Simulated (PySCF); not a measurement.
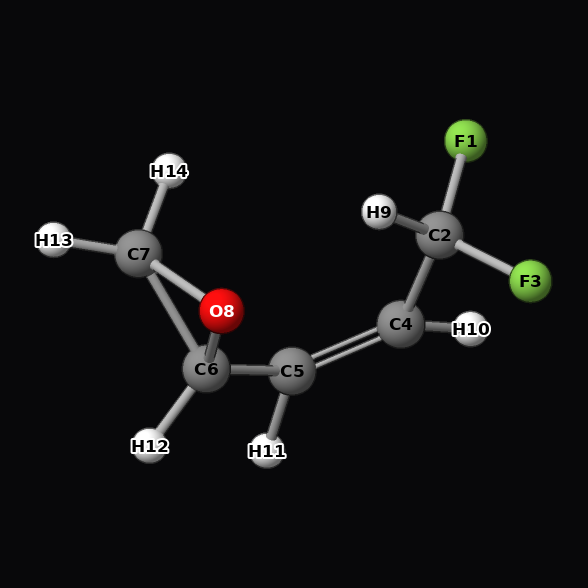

The questions are on isotropic NMR shieldings of the C atoms. Geometry: a frame of a GFN2-xTB molecular-dynamics simulation, not a minimum. Level of theory: GIAO PBE0/pcSseg-1 NMR shielding, non-relativistic, gas phase (PySCF 2.14.0).

### Which C atom is the most shielded (lowest chemical shift)?

C6 (132.8 ppm).

### Which C atom is the least shielded (highest chemical shift)?

C4 (42.7 ppm).

### How wide is the range of C shifts?

90.1 ppm.

List the isotropic NMR shieldings of the C atoms.

| atom | σ (ppm) |
| --- | --- |
| C2 | 68.3 |
| C4 | 42.7 |
| C5 | 52.1 |
| C6 | 132.8 |
| C7 | 125.5 |

Time and hardware: the PBE0/pcSseg-1 NMR shielding run behind this needed 54 s of wall time on one thread of Intel Xeon at 2.5 GHz. Shared host.
